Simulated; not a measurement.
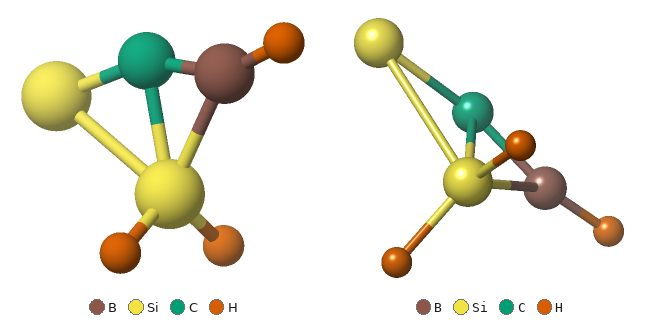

Both panels show the same species.

Computed geometry: PBE0-D4/def2-TZVP optimisation. No frequency run is at hand to confirm it as a minimum.

Question: Give the formula.

Answer: CH3BSi2, 7 atoms: 1 carbon, 3 hydrogen, 1 boron and 2 silicon.

Question: Count the bonded pairs by element.

Answer: 2 C–Si, 2 Si–H, 1 B–Si, 1 B–H, 1 C–B, 1 Si–Si. Sticks follow a distance rule.

Question: How many sets of symmetry-equivalent atoms are there?

Answer: 6: 1 B, 1 Si, 1 C, 1 Si, 2 H, 1 H.

Question: Which point group does it belong to?

Answer: Cs.

Cost: the PBE0-D4/def2-TZVP run behind this (7 atoms in its input) took 24 s on 2 threads of Arm Neoverse V1. The host was shared, so the time is rough. The program was a development build.
